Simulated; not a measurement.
# Ti4Ru: what a guessed cell relaxes into, part 3 of 3

The task: take a trial cell of Ti4Ru to zero force and stress.

DFT PBE, scalar-relativistic, plane waves, PAW.

### Step 5. Full relaxation

The end of the coarse run is made exact in the group found at a tolerance of 0.06 Å and reduced to its primitive cell.

The input, input.yaml:

```yaml
crystal:
  lattice:
    - [4.3984292524, 0.0, 0.0]
    - [-2.1992146262, 3.8091514694, 0.0]
    - [0.0, 0.0, 5.289553863]
  atoms:
    - { symbol: Ti, position: [0.3333333333, 0.6666666667, 0.7406123719] }
    - { symbol: Ti, position: [0.6666666667, 0.3333333333, 0.7406123719] }
    - { symbol: Ti, position: [0.3333333333, 0.6666666667, 0.2593876281] }
    - { symbol: Ti, position: [0.6666666667, 0.3333333333, 0.2593876281] }
    - { symbol: Ru, position: [0.0, 0.0, 0.5] }
basis:
  ecutwfc: 420
kpoints:
  mp_grid: { grid: [12, 12, 8] }
hamiltonian:
  xc: pbe
scf:
  occupations: { method: gaussian, width: 0.1 }
output:
  forces: true
  stress: true
  eigenvalues: true
  write_density: true
  write_potential: true
  elf: true
  volumetric_format: npy
relax:
  adjacent_minimum: "off"
  f_tol: 0.01
  max_steps: 80
  cell: { stress_tol: 0.05 }
```

On the command line:

```
> dft run input.yaml --threads 1 --pin off --max-ram 2560MiB --backend cpu --events-out ev --progress --plain --runs-dir out
```

Output:

```text
Warning: RAYON_NUM_THREADS=1 ignored (pool sized by the plan → 1); use --threads N
Engine: dft, x86_64-unknown-linux-gnu
Pseudopotentials: kind: paw
Pseudopotential: Ti, paw, valence charge 12, recommended cutoff 420 eV (normal), Ti.paw
Pseudopotential: Ru, paw, valence charge 16, recommended cutoff 420 eV (normal), Ru.paw
Functional definition: PBE
  parameter kappa = 0.804
  parameter beta = 0.06672455060314922
  exchange = pbe_x(kappa = kappa, mu = beta*pi^2/3)
  correlation = pbe_c(beta = beta)
Crystal: 5 atoms, lattice volume = 88.623 Å³
Basis set: ecut = 420 eV, 1751 PW (Γ), exchange–correlation on 60×60×72 points (8 copies of the dense FFT grid, shifted against one another)
Bands: 39, of which v1, the nominal top of the filled ones, is band 32 counted from 1 (31 counted from 0)
Symmetry: 24 space group operations
Space group: P6/mmm (ITA 191), of the structure as read, at distance tolerance 4.5e-5 Å
k-points: 95 of 1152
Non-local potential: Ti, projectors of the file, l = 0: 3, l = 1: 2, l = 2: 3, l = 3: 1
Non-local potential: Ru, projectors of the file, l = 0: 3, l = 1: 2, l = 2: 2, l = 3: 1
PAW form: soft (Blöchl's): semilocal exchange-correlation on the pseudo side does not see the compensation charge
PAW one-centre angular grid: Ti, 590 points (default); XC on 64 Gauss nodes
PAW one-centre angular grid: Ru, 590 points (default); XC on 64 Gauss nodes
Initial density: superposition of atomic densities (neutral atoms: chi_scale 0, normalization atom), corrected by the library's trained network
Initial wavefunctions: pseudopotential atomic-orbital guess
Functional: x = pbe(κ = 0.804, μ = 0.2195149727645171), c = pbe(β = 0.06672455060314922)
SCF iter   1: F=—  HF=-15874.625405 eV  |F-HF|=—  |Δ(HF+E_count)|=         —  Δρ=1.06e-2  dr2=1.79e-1  ethr=1.77e-3  ⟨swp⟩=4.9  Hψ=12833  notcnv=0
preconditioner: auto → Kerker (q_TF=auto, 2.584 Å⁻¹)  [metal: Δε(μ)=0.003 eV  Ē_g=2.816 eV  σ=0.100 eV  W_gap=0.02  n_scr=22 (ndim 8)  ℏωp=19.3 eV  f_vac=0.005  D(μ)=7.17/eV (n_scr^D=84)]
SCF iter   2: F=—  HF=-15874.608680 eV  |F-HF|=—  |Δ(HF+E_count)|=   1.67e-2  Δρ=5.53e-3  dr2=5.56e-2  ethr=2.79e-4  ⟨swp⟩=1.1  Hψ=4470  notcnv=0  defer=2
SCF iter   3: F=—  HF=-15874.601955 eV  |F-HF|=—  |Δ(HF+E_count)|=   6.72e-3  Δρ=9.21e-4  dr2=1.48e-3  ethr=8.69e-5  ⟨swp⟩=2.0  Hψ=4501  notcnv=0  defer=2
SCF iter   4: F=—  HF=-15874.601816 eV  |F-HF|=—  |Δ(HF+E_count)|=   1.39e-4  Δρ=2.97e-4  dr2=1.55e-4  ethr=2.31e-6  ⟨swp⟩=2.0  Hψ=4764  notcnv=0  defer=2
SCF iter   5: F=—  HF=-15874.601789 eV  |F-HF|=—  |Δ(HF+E_count)|=   2.70e-5  Δρ=1.17e-4  dr2=2.33e-5  ethr=2.42e-7  ⟨swp⟩=2.0  Hψ=4621  notcnv=0  defer=2
SCF iter   6: F=—  HF=-15874.601790 eV  |F-HF|=—  |Δ(HF+E_count)|=   1.29e-6  Δρ=4.95e-5  dr2=3.37e-6  ethr=3.64e-8  ⟨swp⟩=3.0  Hψ=6604  notcnv=0  defer=5
SCF iter   7: F=—  HF=-15874.601791 eV  |F-HF|=—  |Δ(HF+E_count)|=   2.51e-7  Δρ=1.56e-5  dr2=2.73e-7  ethr=5.27e-9  ⟨swp⟩=2.0  Hψ=4595  notcnv=0  defer=9
SCF iter   8: F=-15874.601791 eV  HF=-15874.601791 eV  |F-HF|=3.06e-9  |Δ(HF+E_count)|=   1.44e-7  Δρ=3.35e-6  dr2=1.09e-8  ethr=1.56e-10  ⟨swp⟩=12.9  Hψ=23949  notcnv=0
SCF 1 converged in 8 iterations: F = -15874.601791 eV  dr2 = 1.09e-8
relax step   1: F+E_penalty+E_count = -15874.60179085 eV  Δ(F+E_penalty+E_count) = +0.000e0 eV  max|allowed force component| = 2.360e-2 eV/Å  Δτ_max = 0.0000 Å  P = +0.047 GPa  Ω = 88.623 Å³  (8 SCF iters, dr2 threshold 1.00e-7 eV, accepted)
Crystal: 5 atoms, lattice volume = 88.792 Å³
Initial density: handed on by an earlier stage of this run
Initial wavefunctions: those handed on with the density
iter 1 solved again at ethr=7.84e-6 eV; its pass at ethr=3.10e-3 eV (dr2=5.02e-3 eV) is discarded
SCF iter   1: F=—  HF=-15874.602591 eV  |F-HF|=—  |Δ(HF+E_count)|=         —  Δρ=1.35e-3  dr2=4.91e-3  ethr=7.84e-6  ⟨swp⟩=2.4  Hψ=17248  notcnv=0
preconditioner: auto → Kerker (q_TF=auto, 2.583 Å⁻¹)  [metal: Δε(μ)=0.016 eV  Ē_g=2.824 eV  σ=0.100 eV  W_gap=0.09  n_scr=22 (ndim 8)  ℏωp=19.3 eV  f_vac=0.003  D(μ)=6.70/eV (n_scr^D=72)]
SCF iter   2: F=—  HF=-15874.602239 eV  |F-HF|=—  |Δ(HF+E_count)|=   3.52e-4  Δρ=5.79e-4  dr2=1.16e-3  ethr=7.67e-6  ⟨swp⟩=1.0  Hψ=3705  notcnv=0
SCF iter   3: F=—  HF=-15874.602093 eV  |F-HF|=—  |Δ(HF+E_count)|=   1.47e-4  Δρ=1.06e-4  dr2=4.06e-5  ethr=1.80e-6  ⟨swp⟩=1.6  Hψ=3800  notcnv=0
SCF iter   4: F=—  HF=-15874.602066 eV  |F-HF|=—  |Δ(HF+E_count)|=   2.71e-5  Δρ=2.48e-5  dr2=7.27e-7  ethr=6.35e-8  ⟨swp⟩=2.0  Hψ=6640  notcnv=0
iter 5 did not close the SCF: its close was put off for the readings that it lacked (scf_convergence_deferred on its scf_iter line)
SCF iter   5: F=-15874.602066 eV  HF=-15874.602066 eV  |F-HF|=3.65e-8  |Δ(HF+E_count)|=   6.74e-8  Δρ=8.92e-6  dr2=9.77e-8  ethr=1.14e-9  ⟨swp⟩=2.0  Hψ=4894  notcnv=0
SCF iter   6: F=-15874.602066 eV  HF=-15874.602066 eV  |F-HF|=1.87e-9  |Δ(HF+E_count)|=   8.01e-9  Δρ=2.97e-6  dr2=1.25e-8  ethr=1.53e-10  ⟨swp⟩=6.4  Hψ=23355  notcnv=0
SCF 2 converged in 6 iterations: F = -15874.602066 eV  dr2 = 1.25e-8
relax step   2: F+E_penalty+E_count = -15874.60206554 eV  Δ(F+E_penalty+E_count) = -2.747e-4 eV  max|allowed force component| = 8.301e-3 eV/Å  Δτ_max = 0.0032 Å  P = -0.063 GPa  Ω = 88.792 Å³  energy of the carried Pulay correction = -2.774e-5 eV  (6 SCF iters, dr2 threshold 2.79e-7 eV, accepted)
Crystal: 5 atoms, lattice volume = 88.724 Å³
iter 1 solved again at ethr=7.07e-7 eV; its pass at ethr=3.10e-3 eV (dr2=4.52e-4 eV) is discarded
SCF iter   1: F=—  HF=-15874.602163 eV  |F-HF|=—  |Δ(HF+E_count)|=         —  Δρ=4.19e-4  dr2=4.44e-4  ethr=7.07e-7  ⟨swp⟩=1.0  Hψ=14103  notcnv=0
preconditioner: auto → Kerker (q_TF=auto, 2.584 Å⁻¹)  [metal: Δε(μ)=0.010 eV  Ē_g=2.820 eV  σ=0.100 eV  W_gap=0.06  n_scr=22 (ndim 8)  ℏωp=19.3 eV  f_vac=0.003  D(μ)=6.82/eV (n_scr^D=84)]
SCF iter   2: F=—  HF=-15874.602144 eV  |F-HF|=—  |Δ(HF+E_count)|=   1.82e-5  Δρ=1.75e-4  dr2=9.79e-5  ethr=6.93e-7  ⟨swp⟩=1.0  Hψ=3706  notcnv=0
SCF iter   3: F=—  HF=-15874.602117 eV  |F-HF|=—  |Δ(HF+E_count)|=   2.73e-5  Δρ=3.07e-5  dr2=2.44e-6  ethr=1.53e-7  ⟨swp⟩=1.3  Hψ=3759  notcnv=0
SCF iter   4: F=—  HF=-15874.602108 eV  |F-HF|=—  |Δ(HF+E_count)|=   9.13e-6  Δρ=5.76e-6  dr2=2.51e-8  ethr=3.81e-9  ⟨swp⟩=2.0  Hψ=6766  notcnv=0
iter 5 did not close the SCF: its close was put off for the readings that it lacked (scf_convergence_deferred on its scf_iter line)
SCF iter   5: F=-15874.602108 eV  HF=-15874.602108 eV  |F-HF|=1.27e-9  |Δ(HF+E_count)|=   1.11e-9  Δρ=1.83e-6  dr2=3.16e-9  ethr=3.93e-11  ⟨swp⟩=2.0  Hψ=4576  notcnv=0
SCF iter   6: F=-15874.602108 eV  HF=-15874.602108 eV  |F-HF|=7.82e-11  |Δ(HF+E_count)|=  1.09e-10  Δρ=4.34e-7  dr2=1.93e-10  ethr=4.95e-12  ⟨swp⟩=5.6  Hψ=19489  notcnv=0
SCF 3 converged in 6 iterations: F = -15874.602108 eV  dr2 = 1.93e-10
relax step   3: F+E_penalty+E_count = -15874.60210799 eV  Δ(F+E_penalty+E_count) = -4.245e-5 eV  max|allowed force component| = 1.676e-3 eV/Å  Δτ_max = 0.0008 Å  P = -0.003 GPa  Ω = 88.724 Å³  energy of the carried Pulay correction = -1.667e-5 eV  (6 SCF iters, dr2 threshold 2.17e-8 eV, accepted)
Initial wavefunctions: pseudopotential atomic-orbital guess (no wavefunctions were taken with the density)
iter 1 solved again at ethr=2.75e-7 eV; its pass at ethr=3.10e-3 eV (dr2=1.76e-4 eV) is discarded
SCF iter   1: F=—  HF=-15874.602139 eV  |F-HF|=—  |Δ(HF+E_count)|=         —  Δρ=3.26e-6  dr2=3.10e-9  ethr=2.75e-7  ⟨swp⟩=3.4  Hψ=22174  notcnv=0
eigensolver tolerance schedule: the retry pair's looser diagonalisation over-reported the residual by 56711.61 of it (diagonalisation noise at an unbounded share of the residual, at the tolerance the schedule requests for it); recorded, not acted on — ethr = c·dr2/N_el stays at c = 1.0e-1
preconditioner: auto → Kerker (q_TF=auto, 2.584 Å⁻¹)  [metal: Δε(μ)=0.010 eV  Ē_g=2.821 eV  σ=0.100 eV  W_gap=0.06  n_scr=22 (ndim 8)  ℏωp=19.3 eV  f_vac=0.003  D(μ)=6.80/eV (n_scr^D=84)]
SCF iter   2: F=—  HF=-15874.602122 eV  |F-HF|=—  |Δ(HF+E_count)|=   1.70e-5  Δρ=1.55e-6  dr2=4.29e-10  ethr=4.84e-12  ⟨swp⟩=4.0  Hψ=10699  notcnv=0
SCF iter   3: F=—  HF=-15874.602122 eV  |F-HF|=—  |Δ(HF+E_count)|=  1.35e-10  Δρ=7.06e-7  dr2=9.85e-11  ethr=1.00e-12  ⟨swp⟩=2.1  Hψ=6564  notcnv=0
iter 4 did not close the SCF: its close was put off for the readings that it lacked (scf_convergence_deferred on its scf_iter line)
SCF iter   4: F=-15874.602122 eV  HF=-15874.602122 eV  |F-HF|=0.00e0  |Δ(HF+E_count)|=  7.28e-11  Δρ=1.32e-7  dr2=8.64e-12  ethr=1.00e-12  ⟨swp⟩=1.0  Hψ=3705  notcnv=0
iter 5 did not close the SCF: its close was put off for the readings that it lacked (scf_convergence_deferred on its scf_iter line)
SCF iter   5: F=-15874.602122 eV  HF=-15874.602122 eV  |F-HF|=3.64e-12  |Δ(HF+E_count)|=  7.28e-12  Δρ=3.50e-8  dr2=1.05e-12  ethr=1.00e-12  ⟨swp⟩=1.0  Hψ=3705  notcnv=0
iter 6 did not close the SCF: its close was put off for the readings that it lacked (scf_convergence_deferred on its scf_iter line)
SCF iter   6: F=-15874.602122 eV  HF=-15874.602122 eV  |F-HF|=7.28e-12  |Δ(HF+E_count)|=    0.00e0  Δρ=1.33e-8  dr2=1.27e-13  ethr=1.00e-12  ⟨swp⟩=1.0  Hψ=3705  notcnv=0
iter 7 did not close the SCF: its close was put off for the readings that it lacked (scf_convergence_deferred on its scf_iter line)
SCF iter   7: F=-15874.602122 eV  HF=-15874.602122 eV  |F-HF|=1.82e-12  |Δ(HF+E_count)|=  1.82e-12  Δρ=3.64e-9  dr2=1.42e-14  ethr=1.00e-12  ⟨swp⟩=1.0  Hψ=3705  notcnv=0
SCF iter   8: F=-15874.602122 eV  HF=-15874.602122 eV  |F-HF|=1.82e-12  |Δ(HF+E_count)|=  3.64e-12  Δρ=1.65e-9  dr2=3.17e-15  ethr=1.00e-12  ⟨swp⟩=3.0  Hψ=11221  notcnv=0
SCF 4 converged in 8 iterations: F = -15874.602122 eV  dr2 = 3.17e-15
relax step   4: F+E_penalty+E_count = -15874.60212246 eV  Δ(F+E_penalty+E_count) = -1.447e-5 eV  max|allowed force component| = 1.672e-3 eV/Å  Δτ_max = 0.0000 Å  P = -0.004 GPa  Ω = 88.724 Å³  stress off target by 9.63e-3 GPa  SCF on the basis re-selected at this cell (its energy is not comparable with the rows above)  (8 SCF iters)
basis re-selected at this cell: Δ(F+E_penalty+E_count) = -1.447e-5 eV, ΔP = -0.000 GPa vs the last step (what re-selecting the basis moved, of the pressure what is left beyond the Pulay correction that the steps carried, after the strain that the cell walked since its last selection, with what the two solves' SCF thresholds leave and, on support functions, any second-order correction that the steps lacked; it is no measure of the basis error at this ecutwfc). This SCF's stress stands 9.63e-3 GPa from its target on what of the cell is left free (relax.cell.stress_tol is 5.00e-2 GPa) and its largest allowed force component is 1.67e-3 eV/Å (relax.f_tol is 1.00e-2 eV/Å): within both
SCF converged after 8 iterations
Free energy (F): -15874.602122 eV
Harris-Foulkes:  -15874.602122 eV  (|F-HF|=1.82e-12)
Internal energy: -15874.568137 eV  (E = F + TS)
E sigma→0 (E₀):  -15874.585130 eV
Entropy (-TS):   -0.033985 eV (-6.797 meV/atom)
Fermi energy:    13.447013 eV
--- Per-component energies (eV) ---
  E_band       = -818.271309
  E_kinetic    = 1610.202658
  E_local      = -5606.513471  (includes V_loc(G=0)·N_el)
  E_nonlocal   = 381.583385
  E_hartree    = 2217.566200
  E_xc         = -579.888079
  E_vxc        = -726.294907  (∫ρ·V_xc dr)
  E_paw        = -7655.344316  (= ΣΔE_a)
  E_vpaw       = -912.381719  (= ΣTr[D̂ρ^β])
  E_aug_tail   = 0.000345  (compensation charges beyond the density's cutoff)
  E_ewald      = -6242.174860
  E_smearing   = -0.033985  (= −TS)
  E_closure    = -0.000000  (closes the sum)
  Σ components = -15874.602122   (vs F -15874.602122, Δ=0.00e0)
--- Forces (eV/Å), atoms counted from 1 ---
  atom   1  Ti    -0.00000000    -0.00000000     0.00167241
  atom   2  Ti    -0.00000000     0.00000000     0.00167241
  atom   3  Ti    -0.00000000    -0.00000000    -0.00167241
  atom   4  Ti    -0.00000000     0.00000000    -0.00167241
  atom   5  Ru     0.00000000     0.00000000     0.00000000
  max |Σ_I F_I| component: 1.11e-16 eV/Å
--- Stress (GPa, compression-positive) ---
       -0.009634       0.000000       0.000000
        0.000000      -0.009634      -0.000000
        0.000000      -0.000000       0.008434
  P = ⅓ Tr σ = -0.0036 GPa (-0.036 kbar)
--- Band table (eV; the first three rows and the last of 95) ---
  k-point 0: bands = ["-58.9140", "-43.1490", "-43.0190", "-42.8719", "-42.7521", "-28.9281", "-28.9281", "-28.8246", "-19.7886", "-19.7202", "-19.7202", "-19.5973", "-19.5973", "-19.5261", "-18.9554", "-18.9554", "-18.9080", "-18.8756", "-18.8756", "-18.7413", "7.6633", "10.1887", "10.1887", "11.0445", "11.2095", "11.2095", "11.9517", "12.3336", "13.0743", "13.0743", "13.3336", "13.5334", "13.5334", "14.5040", "14.5040", "14.6831", "14.6831", "14.8430", "14.8430"]
  k-point 1: bands = ["-58.9140", "-43.1450", "-43.0232", "-42.8682", "-42.7559", "-28.9281", "-28.9281", "-28.8246", "-19.7600", "-19.7163", "-19.7163", "-19.6014", "-19.6014", "-19.5007", "-18.9527", "-18.9527", "-18.9394", "-18.8783", "-18.8783", "-18.7688", "7.7532", "10.2106", "10.2106", "11.0020", "11.1883", "11.1883", "11.6805", "12.5636", "13.1116", "13.1116", "13.4767", "13.5219", "13.5219", "14.5011", "14.5011", "14.7373", "14.7373", "14.8528", "14.8528"]
  k-point 2: bands = ["-58.9140", "-43.1337", "-43.0348", "-42.8579", "-42.7664", "-28.9281", "-28.9281", "-28.8246", "-19.7054", "-19.7054", "-19.6799", "-19.6125", "-19.6125", "-19.4296", "-19.0260", "-18.9453", "-18.9453", "-18.8858", "-18.8858", "-18.8448", "8.0060", "10.2651", "10.2651", "10.6972", "11.1399", "11.1399", "11.4829", "12.8691", "13.1985", "13.1985", "13.4911", "13.4911", "13.8941", "14.4930", "14.4930", "14.8857", "14.8857", "14.8908", "14.8908"]
  k-point 94: bands = ["-58.9138", "-42.9754", "-42.9754", "-42.9244", "-42.9244", "-28.9293", "-28.9293", "-28.8272", "-19.7858", "-19.7334", "-19.3865", "-19.3865", "-19.3023", "-19.3023", "-19.2730", "-19.2730", "-19.1123", "-19.1123", "-18.8242", "-18.7931", "10.2457", "10.6398", "10.6398", "11.2215", "11.2215", "11.5845", "11.7438", "12.4288", "12.4288", "12.8072", "12.8088", "12.8088", "13.4199", "14.0456", "14.0456", "14.0887", "14.0887", "15.6967", "15.6967"]
--- Relaxed structure (3 steps of the walk, 3 accepted, 1 SCFs on fresh bases) ---
  F+E_penalty+E_count = -15874.60212246 eV   max|allowed force component| = 1.672e-3 eV/Å   (the final SCF, on the basis selected at the relaxed cell)
  cell:  # Å, volume = 88.7244 Å³
    - [4.3963717108040745, 0.0, -2.691684411690458e-34]
    - [-2.1981858554020373, 3.8073695860355823, 1.13969046464707e-19]
    - [-3.4274344382843104e-34, 1.582623885761495e-19, 5.300581269114968]
  atoms:
    - { symbol: Ti, position: [0.3333333333333333, 0.6666666666666666, 0.7401463576678836] }
    - { symbol: Ti, position: [0.6666666666666665, 0.3333333333333333, 0.7401463576678836] }
    - { symbol: Ti, position: [0.3333333333333333, 0.6666666666666666, 0.2598536423321164] }
    - { symbol: Ti, position: [0.6666666666666665, 0.3333333333333333, 0.2598536423321164] }
    - { symbol: Ru, position: [1.3240768367662246e-34, -3.912045199536573e-35, 0.5] }
```

It took 1.7 min on 1 thread of Intel Xeon at 2.70GHz, shared host; peak memory 0.57 GiB.

Relaxation path:

| step | E - E(step 1) (eV/cell) | largest force component (eV/Å) | pressure (GPa) | volume (Å³) |
| --- | --- | --- | --- | --- |
| 1 | 0.0000 | 0.0236 | 0.05 | 88.62 |
| 2 | -0.0003 | 0.0083 | -0.06 | 88.79 |
| 3 | -0.0003 | 0.0017 | 0.00 | 88.72 |
| 4 | -0.0003 | 0.0017 | 0.00 | 88.72 |

Step 1 is the start. Step 4 repeats the geometry before it on a plane-wave basis chosen anew for that cell, so its energy need not be comparable with the rows above.

|  | before | after | change |
| --- | --- | --- | --- |
| a (Å) | 4.398 | 4.396 | 0.0 % |
| b (Å) | 4.398 | 4.396 | 0.0 % |
| c (Å) | 5.290 | 5.301 | +0.2 % |
| volume (Å³/atom) | 17.72 | 17.74 | +0.1 % |
| shortest distance (Å) | 2.539 | 2.538 | 0.0 % |
| space group (0.01 Å) | P6/mmm | P6/mmm | same |

The run keeps the 24 symmetry operations of the start, so it could not have lowered the symmetry.

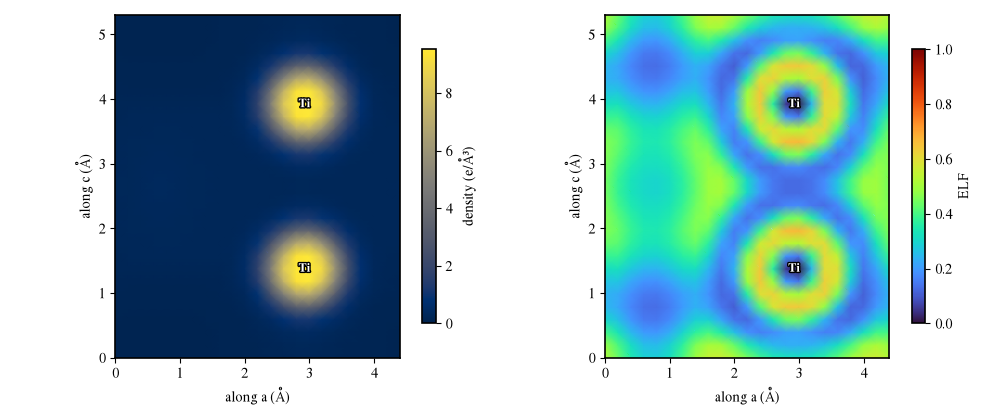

Density (left) and ELF (right) in a lattice plane of the grid's cell (edges 4.40 and 5.30 Å, at 0.333 of the third edge), which holds Ti. Only atoms in the plane are labelled. Both are smooth fields of the valence electrons: close to the nuclei they are not physical.

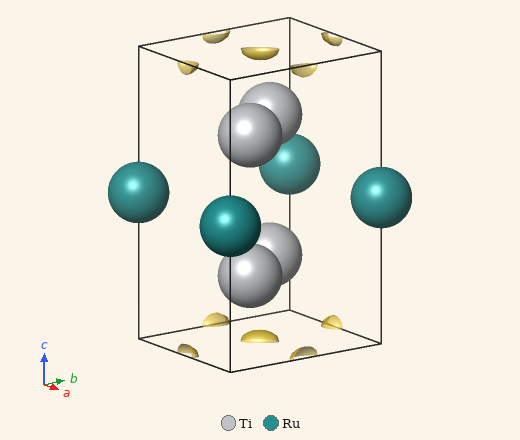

Surface of ELF = 0.72, drawn in one cell.

The highest ELF values outside the cores: 0.78 between the atoms, 1.9 Å from Ti.

### Step 6. The same system, input altered

The input, input.yaml:

```yaml
crystal:
  lattice:
    - [3.0774602, 0.0, 0.0]
    - [-1.5387301, 2.66515871, 0.0]
    - [0.0, 0.0, 3.71040689]
  atoms:
    - { symbol: Ti, position: [0.3333333333, 0.6666666667, 0.7401463577] }
    - { symbol: Ti, position: [0.6666666667, 0.3333333333, 0.7401463577] }
    - { symbol: Ti, position: [0.3333333333, 0.6666666667, 0.2598536423] }
    - { symbol: Ti, position: [0.6666666667, 0.3333333333, 0.2598536423] }
    - { symbol: Ru, position: [0.0, 0.0, 0.5] }
basis:
  ecutwfc: 420
kpoints:
  mp_grid: { grid: [12, 12, 8] }
hamiltonian:
  xc: pbe
scf:
  occupations: { method: gaussian, width: 0.1 }
  max_iter: 80
output:
  forces: true
  eigenvalues: true
  stress: true
```

On the command line:

```
> dft run input.yaml --threads 1 --pin off --max-ram 2560MiB --backend cpu --events-out ev --progress --plain --runs-dir out
```

Output, shortened:

```text
Warning: RAYON_NUM_THREADS=1 ignored (pool sized by the plan → 1); use --threads N
[...]
[... 4 set-up lines as earlier in the session ...]
[...]
Crystal: 5 atoms, lattice volume = 30.432 Å³
[...]
  atom   2  Ti     0.00000000    -0.00000000    19.61255984
  atom   3  Ti    -0.00000000     0.00000000   -19.61255984
  atom   4  Ti     0.00000000    -0.00000000   -19.61255984
  atom   5  Ru     0.00000000     0.00000000     0.00000000
[...]
--- Stress (GPa, compression-positive) ---
      950.721624       0.000000       0.000000
        0.000000     950.721624       0.000000
        0.000000       0.000000     766.033078
  P = ⅓ Tr σ = 889.1588 GPa (8891.588 kbar)
--- Band table (eV; the first three rows and the last of 95) ---
[...]
```

It took 12 s on 1 thread of Intel Xeon at 2.70GHz, shared host; peak memory 0.41 GiB.

### Step 7. Checking the result

The program finished normally. It gives a pressure of 889 GPa and a largest force of 19.6 eV/Å, far from the sound run.

All distances are much too short, so cores begin to overlap. The shortest distance in the input is 1.78 Å, between atoms 1 (Ti) and 2 (Ti).

The cure: restore the intended size.

| run | ending | energy change | pressure (GPa) | gap (eV) | force (eV/Å) | cycles | time |
| --- | --- | --- | --- | --- | --- | --- | --- |
| step 5 | converged | 0 | 0.0 | 0.00 | 0.00 | - | 1.7 min |
| altered | converged | +13.22 eV/atom | 889.2 | 0.00 | 19.61 | 8 | 12 s |

Changing the structure moves the energy by +13.22 eV/atom, and the pressure goes from 0.0 to 889.2 GPa and the largest force goes from 0.00 to 19.61 eV/Å.

### Step 8. What came out

The summary covers parts 1 to 3. Changes of volume or cell count from the first structure of part 1.

| quantity | value |
| --- | --- |
| symmetry at the end (tolerance 0.05 Å) | space group P6/mmm (No. 191) |
| conventional cell | a = 4.396 Å, b = 4.396 Å, c = 5.301 Å, α = 90.00°, β = 90.00°, γ = 120.00° |
| volume | 17.74 Å³/atom |
| energy over the elements | +0.55 eV/atom |
| gap on the mesh | none (metal) |

In words: The symmetry goes from space group P6mm (No. 183) to space group P6/mmm (No. 191), and the volume per atom grows by 26.0 % from the first guess. With a positive formation energy it can't be a ground state. No finished test with a distortion of lower symmetry is shown, so the end may be a saddle point. Other magnetic orders were not searched.
